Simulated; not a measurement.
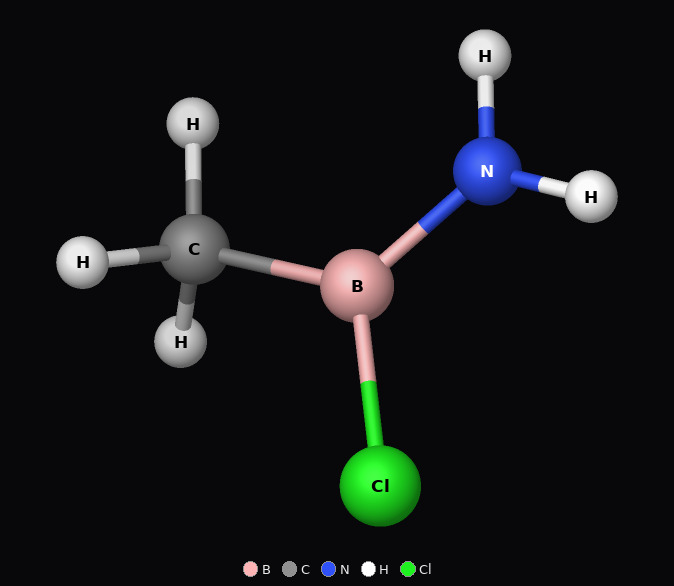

Every bond is drawn as one stick, whatever its order.

Computed geometry: PBE0-D4/def2-TZVP optimisation.

> Give the formula.

CH₅BClN, 9 atoms: 1 carbon, 5 hydrogen, 1 boron, 1 chlorine and 1 nitrogen.

> How many atoms are distinct by symmetry?

8: 1 B, 1 C, 1 N, 1 H, 1 Cl, 2 H, 1 H, 1 H.

> Count the bonded pairs by element.

3 C–H, 2 N–H, 1 C–B, 1 B–Cl, 1 B–N. Sticks follow a distance rule.

More results for the same structure follow; atom numbers are the same in all pictures, views and colours differ.

**Geometry**

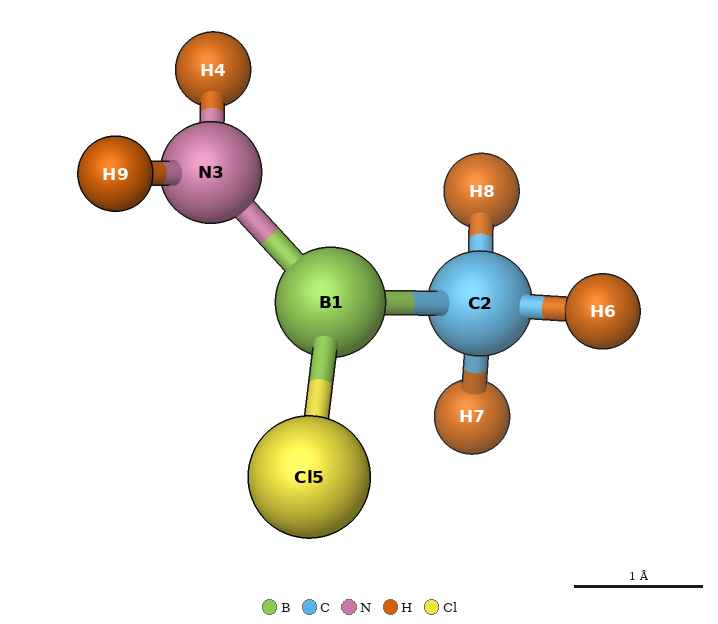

Atoms carry their numbers in the input.

Estimate the angles C2–B1–N3, C2–B1–Cl5, N3–B1–Cl5, B1–C2–H6, B1–C2–H8, B1–N3–H4, B1–N3–H9.

| angle | degrees |
| --- | --- |
| C2–B1–N3 | 123.9 |
| C2–B1–Cl5 | 119.1 |
| N3–B1–Cl5 | 117.0 |
| B1–C2–H6 | 110.4 |
| B1–C2–H8 | 113.2 |
| B1–N3–H4 | 122.3 |
| B1–N3–H9 | 123.0 |

**Electronic properties**

Properties computed with RKS BLYP-D4/def2-TZVPP.

> What is the dispersion correction?

−34.3 kJ/mol.

**Thermal motion**

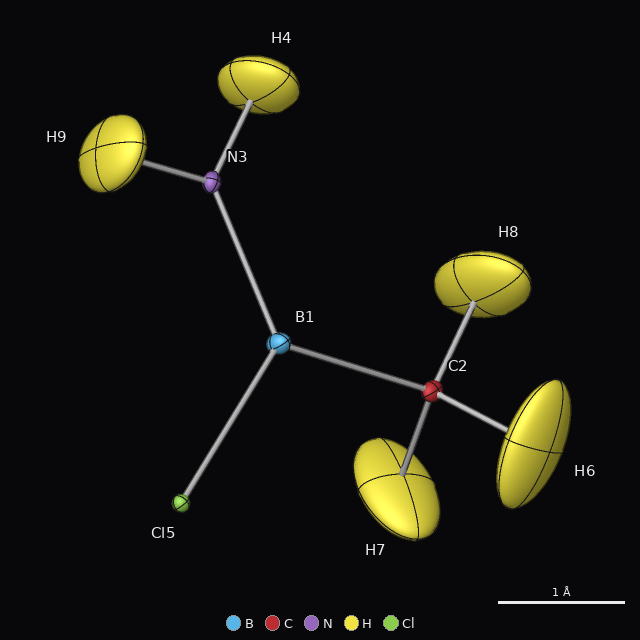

Displacement ellipsoids at the 50 % level, enlarged 1.5 times, from the internal vibrations of the free molecule (harmonic, no overall translation or rotation; no half-axis is drawn under 0.075 Å). Vibrations computed with RKS PBE0-D4/def2-TZVP. Temperature: 0 K (zero-point motion alone).

List U_eq and the three principal root-mean-square amplitudes for each kind of atom.

```
  atom  U_eq (Å²)   rms amplitudes (Å)
    B1     0.0018  0.038, 0.039, 0.051
    C2     0.0012  0.020, 0.036, 0.045
    N3     0.0012  0.028, 0.034, 0.040
    H4     0.0171  0.076, 0.132, 0.167
   Cl5    0.00032  0.008, 0.018, 0.024
H6, H7     0.0275  0.075, 0.143, 0.238
    H8     0.0247  0.082, 0.138, 0.219
    H9     0.0172  0.073, 0.137, 0.166
```

**Dipole moment**

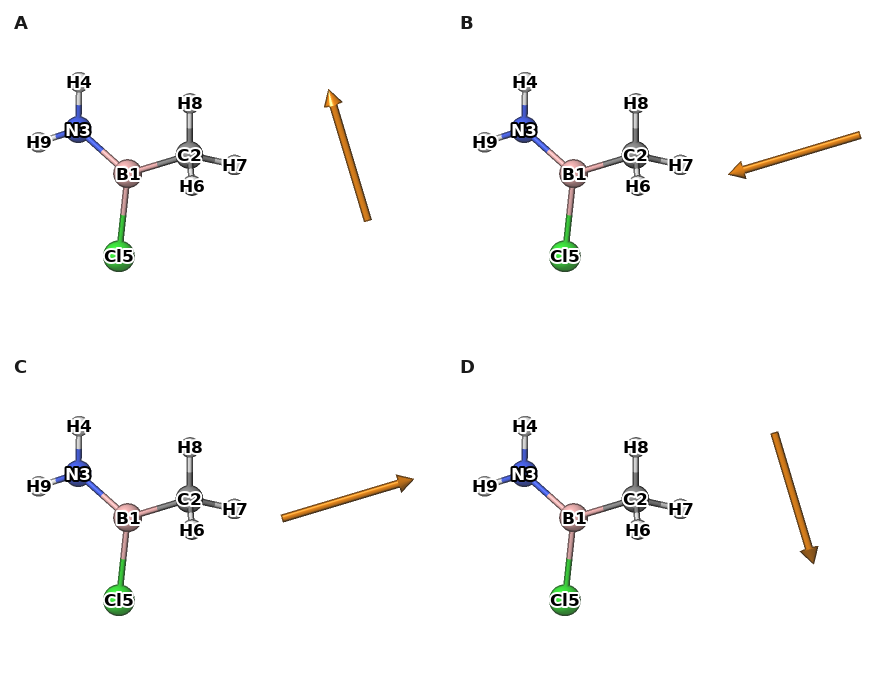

The same molecule four times, each with an arrow. Properties computed with RKS PBE0-D4/def2-TZVP.

> Which arrow points along the dipole moment, from the negative to the positive end?

A. The dipole moment is 2.59 D; it points from the side of Cl5 to the side of H4 (the outermost atoms at the two ends).

**Charges**

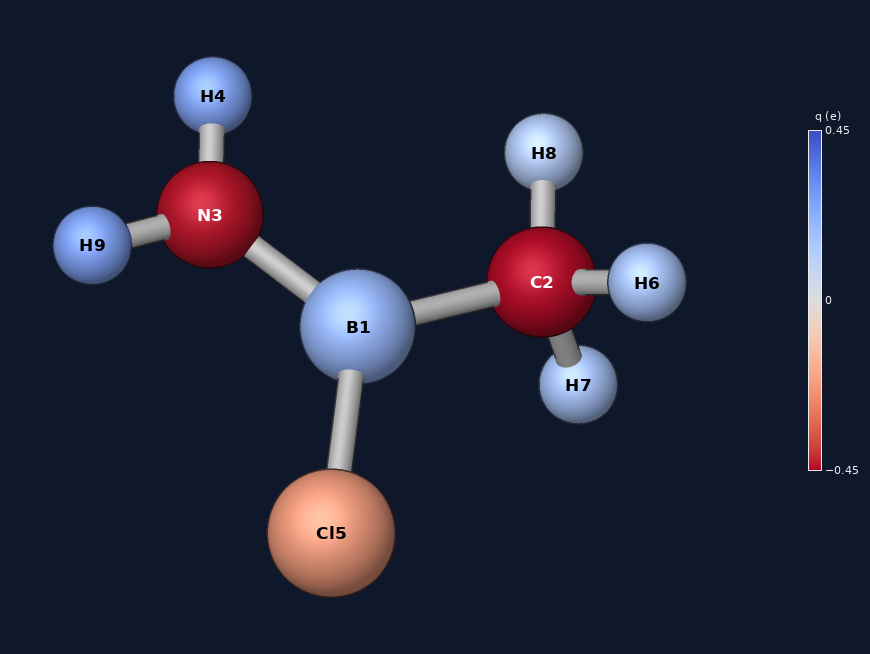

Atoms are coloured by their Mulliken charges. Properties computed with RKS PBE0-D4/def2-TZVP.

> Which atom carries the highest charge (most positive or least negative)?

H9 (0.25 e).

> And the lowest?

C2 (−0.44 e).

Give the Mulliken charges atom by atom.

```csv
atom,value (e)
B1,0.19
C2,−0.44
N3,−0.43
H4,0.24
Cl5,−0.21
H6,0.15
H7,0.15
H8,0.12
H9,0.25
```

Mulliken values depend strongly on the basis set and can even reverse the polarity of a bond.

Wall-clock times with 9 atoms in the input: BLYP-D4/def2-TZVPP, 1.4 s; PBE0-D4/def2-TZVP, 20 s; PBE0-D4/def2-TZVP vibrational analysis, 63 s. They ran on 4 threads of Arm Neoverse V1. Launch command: `dft run in.yaml --threads 4 --pin off --events-out ev --progress --plain --max-ram 9574MiB`. The times give a sense of scale, and aren't a controlled comparison. The hosts were shared with other jobs. The program was a development build.
